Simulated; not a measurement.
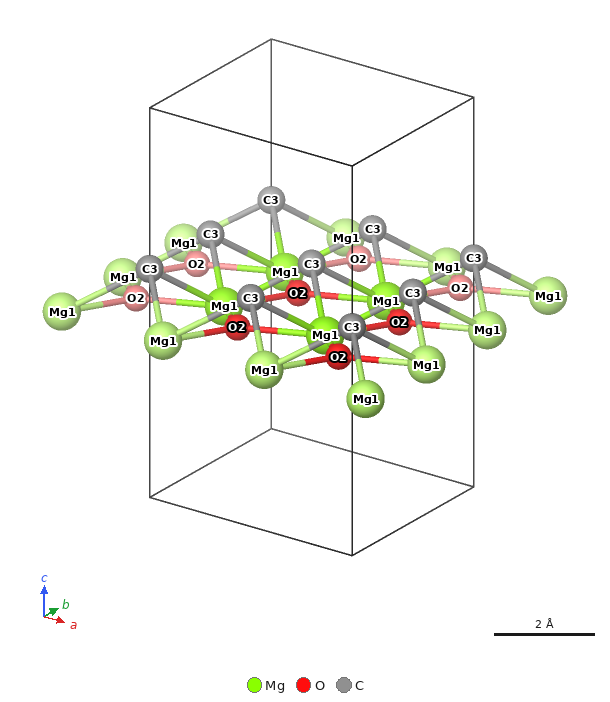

The input geometry (ball-and-stick view of the 2 × 2 repeat of the cell, with the vacuum cut short, seen slightly off an axis; neighbours outside the cell are drawn fainter; atoms are numbered from 1 in the order of the input). An atom can appear more than once, as a periodic image.

**MgCO: geometry relaxation (part 1 of 2)**

- system: MgCO (slab, 3 atoms in the cell)
- method: DFT PBE+D3(BJ), scalar-relativistic, plane waves, PAW, PAW set soft_1, spin-polarised

The input holds or restrains some coordinates. Forces given for the steps count only the free coordinates. Figures and captions count atoms from 1; the log counts them from 0 in places.

**Input**
```yaml
crystal:
  lattice:
    - [3.2945171183, 0.0, 0.0]
    - [-1.6472585592, 2.8531355176, 0.0]
    - [0.0, 0.0, 15.5]
  atoms:
    - { symbol: Mg, position: [0.3333333333, 0.6666666667, 0.2580645161] }
    - { symbol: O, position: [0.6666666667, 0.3333333333, 0.2580645161] }
    - { symbol: C, position: [1.0, 1.0, 0.325610857], spin: 2.0 }
basis:
  ecutwfc: 420
kpoints:
  mp_grid: { grid: [9, 9, 1] }
hamiltonian:
  xc: pbe
  pseudopotentials: { kind: paw, paw: { folder: soft_1 } }
  dispersion: d3bj
scf:
  occupations: { method: gaussian, width: 0.05 }
output:
  forces: true
  eigenvalues: true
  populations: true
magnetization:
  spin_polarized: true
relax:
  adjacent_minimum: "off"
  f_tol: 0.025
  max_steps: 16
  constraints: [{ sites: [0, 1] }, { sites: [2], fix: xy }]
efield:
  axis: 3
  dipole_correction: true
  ramp_width: 0.04
```

Run on 1 thread of Arm Neoverse V2, 24 GiB of memory available, shared host.

Command:
```bash
dft run input.yaml --threads 1 --pin off --max-ram 3072MiB --backend cpu --events-out ev --progress --plain --runs-dir out
```

**Log**
```
Engine: dft, aarch64-unknown-linux-gnu
Pseudopotentials: kind: paw
Pseudopotential: Mg, paw, valence charge 10, recommended cutoff 420 eV (normal), [file]
Pseudopotential: O, paw, valence charge 6, recommended cutoff 420 eV (normal), [file]
Pseudopotential: C, paw, valence charge 4, recommended cutoff 420 eV (normal), [file]
Functional definition: PBE
  parameter kappa = 0.804
  parameter beta = 0.06672455060314922
  exchange = pbe_x(kappa = kappa, mu = beta*pi^2/3)
  correlation = pbe_c(beta = beta)
Crystal: 3 atoms, lattice volume = 145.695 Å³
Basis set: ecut = 420 eV, 2907 PW (Γ), exchange–correlation on 48×48×216 points (8 copies of the dense FFT grid, shifted against one another)
Bands: 15, of which v1, the nominal top of the filled ones, is band 10 counted from 1 (9 counted from 0)
Symmetry: 6 space group operations
k-points: 12 of 81 (time reversal used)
Non-local potential: Mg, projectors of the file, l = 0: 3, l = 1: 2, l = 2: 1
Non-local potential: O, projectors of the file, l = 0: 2, l = 1: 2, l = 2: 1
Non-local potential: C, projectors of the file, l = 0: 2, l = 1: 2, l = 2: 1
PAW form: soft (Blöchl's): semilocal exchange-correlation on the pseudo side does not see the compensation charge
PAW one-centre angular grid: Mg, 110 points (default); XC on 64 Gauss nodes
PAW one-centre angular grid: O, 110 points (default); XC on 64 Gauss nodes
PAW one-centre angular grid: C, 110 points (default); XC on 64 Gauss nodes
Initial density: superposition of atomic densities (neutral atoms: chi_scale 0, normalization atom)
Starting moments: Σ|m| = 2 μB on 1 of 3 sites
Initial wavefunctions: pseudopotential atomic-orbital guess
Functional: x = pbe(κ = 0.804, μ = 0.2195149727645171), c = pbe(β = 0.06672455060314922)
SCF iter   1: F=—  HF=-2738.271470 eV  |F-HF|=—  |Δ(HF+E_count)|=         —  Δρ=3.91e-2 (↑3.91e-2 ↓3.19e-2)  dr2=8.80e0  dr2_m=3.59e-2  M=2.000 μB ∫|m|=2.001 μB  β_m=0.30  ethr=3.10e-3  p=0.000 e·Å  D=5.84e-6 V/Å  ΔV_dip=-0.00 eV  dr2_dipole=2.88e-3  V_vac-E_F(+/−)=7.67/7.67 eV  ⟨swp⟩=7.0  Hψ=2242  notcnv=0
efield: sawtooth ramp at fractional position 0.7718 (placed from the atoms, in the widest stretch of the axis that holds none; the zero of the levels goes with the place), width 0.0400; the density the first Hamiltonian is built on has a dipole p = 0.000 e·Å; the dipole correction subtracts the counter field D = 5.84e-6 V/Å, which shifts the + side's vacuum level by -0.00 eV against the − side's; the planar-averaged density in the ramp window peaks in size at 6.8e-6 e/Å³
preconditioner: auto → LDOS  [metal: Δε(μ)=0.032 eV  Ē_g=10.984 eV  σ=0.050 eV  W_gap=0.35  n_scr=8 (ndim 8)  ℏωp=9.7 eV  f_vac=0.673  D(μ)=2.47/eV (n_scr^D=8)]
spin=Collinear: LDOS preconditioning applied to the charge; magnetization (m = ρ↑ − ρ↓) channel mixes plain (no charge-response kernel on spin).
SCF iter   2: F=—  HF=-2736.805849 eV  |F-HF|=—  |Δ(HF+E_count)|=    1.47e0  Δρ=2.58e-2 (↑2.58e-2 ↓1.98e-2)  dr2=3.93e0  dr2_m=2.82e-2  M=2.000 μB ∫|m|=2.000 μB  β_m=0.30  ethr=3.10e-3  p=-0.142 e·Å  D=-1.76e-1 V/Å  ΔV_dip=2.72 eV  dr2_dipole=2.64e-2  V_vac-E_F(+/−)=7.18/4.45 eV  ⟨swp⟩=3.1  Hψ=842  notcnv=0  defer=22  κ⁻¹=1.0e0(r=1)
preconditioner: auto → none  [insulator: Δε(μ)=0.082 eV  Ē_g=9.691 eV  σ=0.050 eV  W_gap=0.71  n_scr=8 (ndim 8)  ℏωp=9.7 eV  f_vac=0.685  D(μ)=2.22/eV (n_scr^D=8)  ε∞_Penn≈2.0]
SCF iter   3: F=—  HF=-2736.046882 eV  |F-HF|=—  |Δ(HF+E_count)|=   7.59e-1  Δρ=1.71e-2 (↑1.04e-2 ↓1.71e-2)  dr2=9.19e-1  dr2_m=2.75e-2  M=1.976 μB ∫|m|=1.976 μB  β_m=0.30  ethr=3.10e-3  p=-0.156 e·Å  D=-1.94e-1 V/Å  ΔV_dip=3.01 eV  dr2_dipole=1.58e-2  V_vac-E_F(+/−)=5.28/2.27 eV  ⟨swp⟩=4.7  Hψ=738  notcnv=0  defer=22  κ⁻¹=7.0e-2(r=2)
SCF iter   4: F=—  HF=-2735.958060 eV  |F-HF|=—  |Δ(HF+E_count)|=   8.88e-2  Δρ=6.43e-3 (↑5.09e-3 ↓6.43e-3)  dr2=7.81e-2  dr2_m=1.47e-2  M=1.985 μB ∫|m|=1.985 μB  β_m=0.30  ethr=3.10e-3  p=-0.170 e·Å  D=-2.12e-1 V/Å  ΔV_dip=3.28 eV  dr2_dipole=3.26e-3  V_vac-E_F(+/−)=5.66/2.38 eV  ⟨swp⟩=2.5  Hψ=702  notcnv=0  defer=14  κ⁻¹=3.4e-3(r=3)
SCF iter   5: F=—  HF=-2735.989272 eV  |F-HF|=—  |Δ(HF+E_count)|=   3.12e-2  Δρ=3.78e-3 (↑2.71e-3 ↓3.78e-3)  dr2=2.43e-2  dr2_m=1.22e-2  M=1.978 μB ∫|m|=1.978 μB  β_m=0.30  ethr=3.90e-4  p=-0.128 e·Å  D=-1.59e-1 V/Å  ΔV_dip=2.47 eV  dr2_dipole=5.29e-3  V_vac-E_F(+/−)=5.29/2.82 eV  ⟨swp⟩=3.5  Hψ=726  notcnv=0  defer=14  κ⁻¹=3.5e-4(r=4)
SCF iter   6: F=—  HF=-2735.992899 eV  |F-HF|=—  |Δ(HF+E_count)|=   3.63e-3  Δρ=2.95e-3 (↑2.35e-3 ↓2.95e-3)  dr2=4.40e-3  dr2_m=7.93e-3  M=1.976 μB ∫|m|=1.976 μB  β_m=0.30  ethr=1.21e-4  p=-0.158 e·Å  D=-1.97e-1 V/Å  ΔV_dip=3.05 eV  dr2_dipole=3.64e-4  V_vac-E_F(+/−)=5.32/2.27 eV  ⟨swp⟩=3.0  Hψ=643  notcnv=0  defer=14  κ⁻¹=2.5e-4(r=5)
SCF iter   7: F=—  HF=-2735.999995 eV  |F-HF|=—  |Δ(HF+E_count)|=   7.10e-3  Δρ=2.21e-3 (↑2.21e-3 ↓1.77e-3)  dr2=7.89e-4  dr2_m=5.17e-3  M=1.976 μB ∫|m|=1.976 μB  β_m=0.30  ethr=2.20e-5  p=-0.151 e·Å  D=-1.87e-1 V/Å  ΔV_dip=2.90 eV  dr2_dipole=2.71e-5  V_vac-E_F(+/−)=5.34/2.45 eV  ⟨swp⟩=2.7  Hψ=640  notcnv=0  defer=14  κ⁻¹=1.3e-5(r=6)
SCF iter   8: F=—  HF=-2736.002978 eV  |F-HF|=—  |Δ(HF+E_count)|=   2.98e-3  Δρ=1.61e-3 (↑1.55e-3 ↓1.61e-3)  dr2=1.36e-4  dr2_m=3.32e-3  M=1.976 μB ∫|m|=1.976 μB  β_m=0.30  ethr=3.95e-6  p=-0.153 e·Å  D=-1.90e-1 V/Å  ΔV_dip=2.95 eV  dr2_dipole=2.85e-5  V_vac-E_F(+/−)=5.35/2.41 eV  ⟨swp⟩=2.4  Hψ=606  notcnv=0  defer=14  κ⁻¹=6.4e-7(r=7)
SCF iter   9: F=—  HF=-2736.004490 eV  |F-HF|=—  |Δ(HF+E_count)|=   1.51e-3  Δρ=1.30e-3 (↑1.30e-3 ↓1.23e-3)  dr2=1.16e-5  dr2_m=2.14e-3  M=1.976 μB ∫|m|=1.976 μB  β_m=1.20  ethr=6.79e-7  p=-0.155 e·Å  D=-1.92e-1 V/Å  ΔV_dip=2.98 eV  dr2_dipole=2.20e-7  V_vac-E_F(+/−)=5.37/2.38 eV  ⟨swp⟩=2.0  Hψ=598  notcnv=0  defer=15
Mixer restart at iter 9: flushing history
spin-set hold released at iteration 9 (site moments contracting): the magnetisation degrees of freedom join the quasi-Newton model from the next iteration; the mixer history was flushed
SCF iter  10: F=—  HF=-2736.006577 eV  |F-HF|=—  |Δ(HF+E_count)|=   2.09e-3  Δρ=3.78e-4 (↑3.78e-4 ↓3.00e-4)  dr2=1.55e-4  dr2_m=1.07e-4  M=1.975 μB ∫|m|=1.976 μB  β_m=1.20  ethr=5.80e-8  p=-0.155 e·Å  D=-1.93e-1 V/Å  ΔV_dip=2.98 eV  dr2_dipole=1.07e-5  V_vac-E_F(+/−)=5.36/2.37 eV  ⟨swp⟩=14.3  Hψ=2764  notcnv=0  κ⁻¹=1.0e0(r=1)
density mixer auto → broyden: gapped, with few screened modes (density of states about μ 1.86 of a free-electron gas's, 8 screened modes)
SCF iter  11: F=—  HF=-2736.006744 eV  |F-HF|=—  |Δ(HF+E_count)|=   1.68e-4  Δρ=3.38e-4 (↑3.38e-4 ↓1.32e-4)  dr2=1.56e-4  dr2_m=1.77e-5  M=1.975 μB ∫|m|=1.976 μB  β_m=1.20  ethr=5.80e-8  p=-0.156 e·Å  D=-1.94e-1 V/Å  ΔV_dip=3.01 eV  dr2_dipole=2.45e-7  V_vac-E_F(+/−)=5.37/2.36 eV  ⟨swp⟩=3.3  Hψ=639  notcnv=0  κ⁻¹=1.2e-1(r=2)
SCF iter  12: F=—  HF=-2736.006803 eV  |F-HF|=—  |Δ(HF+E_count)|=   5.83e-5  Δρ=2.43e-4 (↑2.43e-4 ↓1.51e-4)  dr2=9.05e-5  dr2_m=6.56e-6  M=1.975 μB ∫|m|=1.976 μB  β_m=1.20  ethr=5.80e-8  p=-0.156 e·Å  D=-1.94e-1 V/Å  ΔV_dip=3.01 eV  dr2_dipole=1.93e-6  V_vac-E_F(+/−)=5.38/2.37 eV  ⟨swp⟩=2.2  Hψ=502  notcnv=0  κ⁻¹=1.4e-2(r=3)
SCF iter  13: F=—  HF=-2736.006899 eV  |F-HF|=—  |Δ(HF+E_count)|=   9.67e-5  Δρ=1.25e-4 (↑9.11e-5 ↓1.25e-4)  dr2=2.58e-5  dr2_m=8.57e-7  M=1.975 μB ∫|m|=1.976 μB  β_m=1.20  ethr=5.80e-8  p=-0.157 e·Å  D=-1.95e-1 V/Å  ΔV_dip=3.02 eV  dr2_dipole=1.53e-8  V_vac-E_F(+/−)=5.39/2.36 eV  ⟨swp⟩=2.6  Hψ=533  notcnv=0  κ⁻¹=7.1e-3(r=4)
SCF iter  14: F=—  HF=-2736.006958 eV  |F-HF|=—  |Δ(HF+E_count)|=   5.84e-5  Δρ=4.05e-5 (↑4.05e-5 ↓3.13e-5)  dr2=1.61e-6  dr2_m=1.50e-6  M=1.975 μB ∫|m|=1.976 μB  β_m=1.20  ethr=5.80e-8  p=-0.157 e·Å  D=-1.95e-1 V/Å  ΔV_dip=3.03 eV  dr2_dipole=2.69e-8  V_vac-E_F(+/−)=5.39/2.36 eV  ⟨swp⟩=9.2  Hψ=1690  notcnv=0  κ⁻¹=1.7e-3(r=5)
SCF iter  15: F=-2736.006975 eV  HF=-2736.006964 eV  |F-HF|=1.11e-5  |Δ(HF+E_count)|=   6.06e-6  Δρ=2.31e-5 (↑2.31e-5 ↓1.19e-5)  dr2=7.24e-7  dr2_m=2.82e-7  M=1.975 μB ∫|m|=1.976 μB  ethr=8.05e-9  p=-0.157 e·Å  D=-1.95e-1 V/Å  ΔV_dip=3.03 eV  dr2_dipole=1.87e-10  V_vac-E_F(+/−)=5.39/2.36 eV  ⟨swp⟩=5.9  Hψ=1462  notcnv=0
SCF 1 converged in 15 iterations: F = -2736.006975 eV  dr2 = 7.24e-7
  greatest PAW one-centre occupation: 1.000 electrons in one spin orbital (limit 2), on the Mg atom at site 0 (counted from 0), in its partial waves of l = 1
relax step   1: F+E_penalty+E_count = -2736.00697479 eV  Δ(F+E_penalty+E_count) = +0.000e0 eV  max|allowed force component| = 2.367e0 eV/Å  Δτ_max = 0.0000 Å  (15 SCF iters, dr2 threshold 1.56e-5 eV, accepted)
Initial density: handed on by an earlier stage of this run
Starting moments: Σ|m| = 2 μB on 1 of 3 sites; this step starts from the density that it was given
Initial wavefunctions: those handed on with the density
iter 1 solved again at ethr=7.09e-4 eV; its pass at ethr=3.10e-3 eV (dr2=1.42e-1 eV) is discarded
SCF iter   1: F=—  HF=-2736.400473 eV  |F-HF|=—  |Δ(HF+E_count)|=         —  Δρ=4.70e-3 (↑4.70e-3 ↓3.97e-3)  dr2=1.39e-1  dr2_m=3.54e-3  M=1.997 μB ∫|m|=1.998 μB  β_m=1.20  ethr=7.09e-4  p=-0.157 e·Å  D=-1.95e-1 V/Å  ΔV_dip=3.03 eV  dr2_dipole=4.90e-3  V_vac-E_F(+/−)=5.41/2.38 eV  ⟨swp⟩=1.0  Hψ=1819  notcnv=0  defer=14
efield: sawtooth ramp at fractional position 0.7718 (handed on by an earlier solve), width 0.0400; the density the first Hamiltonian is built on has a dipole p = -0.157 e·Å; the dipole correction subtracts the counter field D = -1.95e-1 V/Å, which shifts the + side's vacuum level by +3.03 eV against the − side's; the planar-averaged density in the ramp window peaks in size at 7.5e-6 e/Å³
preconditioner: auto → none  [insulator: Δε(μ)=0.054 eV  Ē_g=8.307 eV  σ=0.050 eV  W_gap=0.55  n_scr=8 (ndim 8)  ℏωp=9.7 eV  f_vac=0.697  D(μ)=3.07/eV (n_scr^D=8)  ε∞_Penn≈2.4]
SCF iter   2: F=—  HF=-2736.395555 eV  |F-HF|=—  |Δ(HF+E_count)|=   4.92e-3  Δρ=3.78e-3 (↑3.02e-3 ↓3.78e-3)  dr2=1.01e-1  dr2_m=9.96e-4  M=2.000 μB ∫|m|=2.001 μB  β_m=0.25  ethr=6.93e-4  p=-0.131 e·Å  D=-1.62e-1 V/Å  ΔV_dip=2.51 eV  dr2_dipole=1.23e-2  V_vac-E_F(+/−)=5.39/2.87 eV  ⟨swp⟩=2.5  Hψ=571  notcnv=0  defer=14
preconditioner: auto → LDOS  [metal: Δε(μ)=0.029 eV  Ē_g=10.626 eV  σ=0.050 eV  W_gap=0.31  n_scr=8 (ndim 8)  ℏωp=10.7 eV  f_vac=0.696  D(μ)=4.06/eV (n_scr^D=28)]
spin=Collinear: LDOS preconditioning applied to the charge; magnetization (m = ρ↑ − ρ↓) channel mixes plain (no charge-response kernel on spin).
density mixer auto → msr1: a metal under ldos (density of states about μ 1.83 of a free-electron gas's, 8 screened modes)
SCF iter   3: F=—  HF=-2736.382482 eV  |F-HF|=—  |Δ(HF+E_count)|=   1.31e-2  Δρ=1.69e-3 (↑1.69e-3 ↓1.58e-3)  dr2=1.16e-2  dr2_m=8.67e-4  M=2.000 μB ∫|m|=2.001 μB  β_m=0.61  ethr=5.06e-4  p=-0.143 e·Å  D=-1.77e-1 V/Å  ΔV_dip=2.75 eV  dr2_dipole=8.03e-4  V_vac-E_F(+/−)=5.42/2.68 eV  ⟨swp⟩=2.0  Hψ=640  notcnv=0  defer=20
SCF iter   4: F=—  HF=-2736.381587 eV  |F-HF|=—  |Δ(HF+E_count)|=   8.95e-4  Δρ=4.83e-4 (↑4.38e-4 ↓4.83e-4)  dr2=2.89e-3  dr2_m=4.36e-5  M=2.000 μB ∫|m|=2.001 μB  β_m=0.67  ethr=5.79e-5  p=-0.148 e·Å  D=-1.83e-1 V/Å  ΔV_dip=2.84 eV  dr2_dipole=5.42e-4  V_vac-E_F(+/−)=5.54/2.70 eV  ⟨swp⟩=2.1  Hψ=562  notcnv=0  defer=20
SCF iter   5: F=—  HF=-2736.381301 eV  |F-HF|=—  |Δ(HF+E_count)|=   2.87e-4  Δρ=2.49e-4 (↑2.49e-4 ↓1.67e-4)  dr2=2.49e-4  dr2_m=2.48e-5  M=2.000 μB ∫|m|=2.001 μB  β_m=0.82  ethr=1.44e-5  p=-0.153 e·Å  D=-1.90e-1 V/Å  ΔV_dip=2.94 eV  dr2_dipole=1.15e-5  V_vac-E_F(+/−)=5.59/2.66 eV  ⟨swp⟩=2.0  Hψ=432  notcnv=0  defer=20
iter 6 did not close the SCF: its close was put off for a magnetic moment that had not settled (scf_convergence_deferred on its scf_iter line)
SCF iter   6: F=-2736.381310 eV  HF=-2736.381309 eV  |F-HF|=7.69e-7  |Δ(HF+E_count)|=   8.19e-6  Δρ=8.15e-5 (↑8.15e-5 ↓6.92e-5)  dr2=2.19e-5  dr2_m=4.02e-6  M=2.000 μB ∫|m|=2.001 μB  β_m=0.91  ethr=5.00e-7  p=-0.155 e·Å  D=-1.93e-1 V/Å  ΔV_dip=2.98 eV  dr2_dipole=6.75e-8  V_vac-E_F(+/−)=5.65/2.66 eV  ⟨swp⟩=8.2  Hψ=2056  notcnv=0
SCF iter   7: F=-2736.381318 eV  HF=-2736.381317 eV  |F-HF|=4.71e-7  |Δ(HF+E_count)|=   8.25e-6  Δρ=2.27e-5 (↑2.25e-5 ↓2.27e-5)  dr2=1.66e-6  dr2_m=1.48e-7  M=2.000 μB ∫|m|=2.001 μB  ethr=1.10e-7  p=-0.156 e·Å  D=-1.93e-1 V/Å  ΔV_dip=3.00 eV  dr2_dipole=2.81e-9  V_vac-E_F(+/−)=5.66/2.66 eV  ⟨swp⟩=5.7  Hψ=1745  notcnv=0
SCF 2 converged in 7 iterations: F = -2736.381318 eV  dr2 = 1.66e-6
[... from here on the iterations of each SCF are left out, up to the last one ...]
relax step   2: F+E_penalty+E_count = -2736.38131768 eV  Δ(F+E_penalty+E_count) = -3.743e-1 eV  max|allowed force component| = 1.990e0 eV/Å  Δτ_max = 0.1748 Å  (7 SCF iters, dr2 threshold 1.00e-4 eV, accepted)
efield: sawtooth ramp at fractional position 0.7718 (handed on by an earlier solve), width 0.0400; the density the first Hamiltonian is built on has a dipole p = -0.156 e·Å; the dipole correction subtracts the counter field D = -1.93e-1 V/Å, which shifts the + side's vacuum level by +3.00 eV against the − side's; the planar-averaged density in the ramp window peaks in size at 7.5e-6 e/Å³
preconditioner: auto → LDOS  [metal: Δε(μ)=0.048 eV  Ē_g=10.284 eV  σ=0.050 eV  W_gap=0.50  n_scr=8 (ndim 8)  ℏωp=10.6 eV  f_vac=0.685  D(μ)=3.15/eV (n_scr^D=8)]
spin=Collinear: LDOS preconditioning applied to the charge; magnetization (m = ρ↑ − ρ↓) channel mixes plain (no charge-response kernel on spin).
density mixer auto → msr1: a metal under ldos (density of states about μ 1.72 of a free-electron gas's, 8 screened modes)
SCF 3 converged in 7 iterations: F = -2736.722717 eV  dr2 = 4.09e-5
relax step   3: F+E_penalty+E_count = -2736.72271682 eV  Δ(F+E_penalty+E_count) = -3.414e-1 eV  max|allowed force component| = 1.560e0 eV/Å  Δτ_max = 0.1950 Å  (7 SCF iters, dr2 threshold 1.00e-4 eV, accepted)
efield: sawtooth ramp at fractional position 0.7718 (handed on by an earlier solve), width 0.0400; the density the first Hamiltonian is built on has a dipole p = -0.154 e·Å; the dipole correction subtracts the counter field D = -1.91e-1 V/Å, which shifts the + side's vacuum level by +2.96 eV against the − side's; the planar-averaged density in the ramp window peaks in size at 7.5e-6 e/Å³
preconditioner: auto → none  [insulator: Δε(μ)=0.109 eV  Ē_g=10.393 eV  σ=0.050 eV  W_gap=0.61  n_scr=8 (ndim 8)  ℏωp=10.7 eV  f_vac=0.673  D(μ)=2.65/eV (n_scr^D=8)  ε∞_Penn≈2.1]
preconditioner: auto → LDOS  [metal: Δε(μ)=0.041 eV  Ē_g=10.293 eV  σ=0.050 eV  W_gap=0.42  n_scr=8 (ndim 8)  ℏωp=10.7 eV  f_vac=0.673  D(μ)=2.59/eV (n_scr^D=8)]
spin=Collinear: LDOS preconditioning applied to the charge; magnetization (m = ρ↑ − ρ↓) channel mixes plain (no charge-response kernel on spin).
density mixer auto → msr1: a metal under ldos (density of states about μ 1.67 of a free-electron gas's, 8 screened modes)
SCF 4 converged in 7 iterations: F = -2736.984098 eV  dr2 = 1.92e-6
```

The PBE+D3(BJ) relaxation behind this (3 atoms in its input) took 56 s of wall time on one thread of Arm Neoverse V2. The machine was shared, so the time is rough. The program was a development build.
